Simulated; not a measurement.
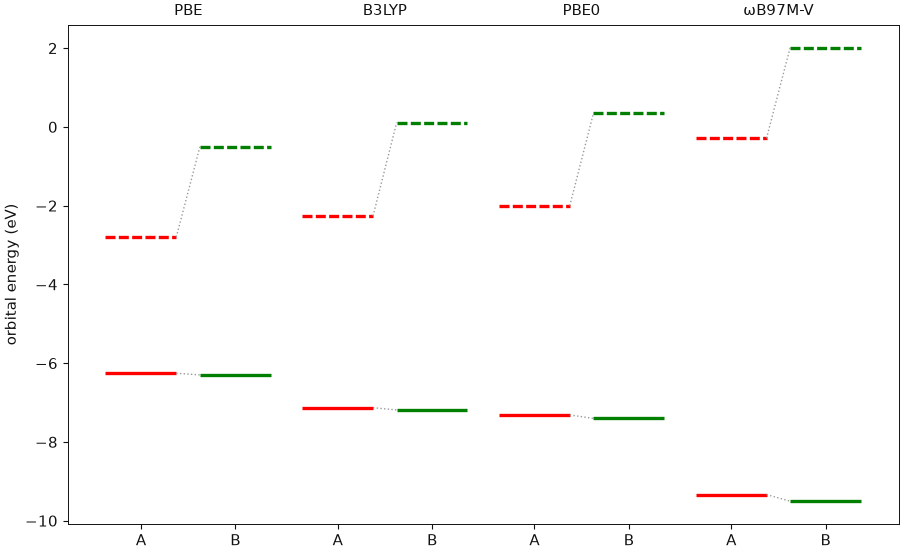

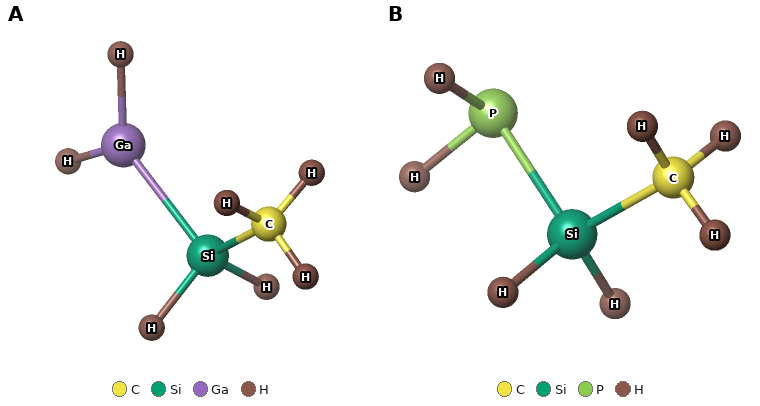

One change: A, CH₇GaSi (SMILES C[SiH2][GaH2]), becomes B, CH₇PSi (SMILES C[SiH2]P). GaH₂ on Si is replaced by PH₂. HOMO (solid) and LUMO (dashed) computed in def2-TZVPP at PBE0-D4/def2-TZVP geometries, both minima by their frequencies, gas phase. Empty levels above zero depend strongly on the basis.

What does the change do to HOMO and LUMO?

PBE: the HOMO falls by 0.04 eV, the LUMO rises by 2.29 eV, and the separation goes from 3.46 to 5.79 eV. B3LYP: the HOMO falls by 0.06 eV, the LUMO rises by 2.37 eV, and the separation goes from 4.87 to 7.30 eV. PBE0: the HOMO falls by 0.09 eV, the LUMO rises by 2.34 eV, and the separation goes from 5.31 to 7.74 eV. ωB97M-V: the HOMO falls by 0.17 eV, the LUMO rises by 2.30 eV, and the separation goes from 9.05 to 11.52 eV.

Do the functionals agree on the effect?

They agree on the direction for both levels; the HOMO shift lies between −0.17 and −0.04 eV and the LUMO shift between 2.29 and 2.37 eV, while the separations themselves differ by up to 5.7 eV between functionals.
